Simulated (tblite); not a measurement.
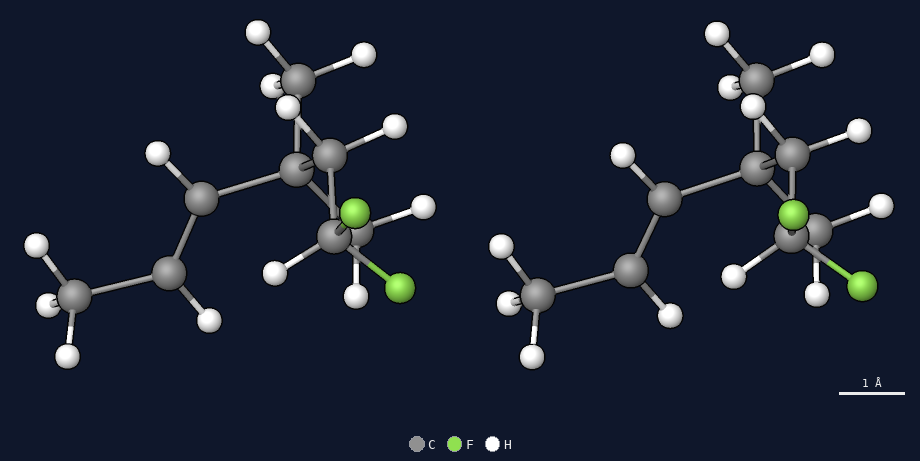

Two geometries of C$_{8}$H$_{14}$F$_{2}$, drawn at one scale. One is the start of a relaxation, the other its converged end. The picture is a ball-and-stick view, seen from a free direction.

The calculation used tblite, GFN2-xTB geometry optimisation, gas phase. 

Which one is relaxed?

The right one is the relaxed one. The atom that moves furthest after the best rigid fit is an F atom (0.34 Å). By element the largest moves are F 0.34 Å, H 0.23 Å, C 0.07 Å. Some distances before and after: C–C 1.536 → 1.508 Å, C–H 1.077 → 1.101 Å, C–H 1.116 → 1.092 Å, C–C 1.556 → 1.536 Å. Among the angles between lasting bonds that change: H–C–H 105.7° → 108.3°, C–C–F 109.6° → 112.1°, C–C–C 106.9° → 109.0°. After 57 geometry steps the energy has fallen by 3.03 kcal/mol.

Cost: the GFN2-xTB geometry optimisation behind this (24 atoms in its input) took 0.79 s on one thread of Arm Neoverse N1, with a peak memory of 0.18 GiB. The host was shared with other jobs, which can slow a run.
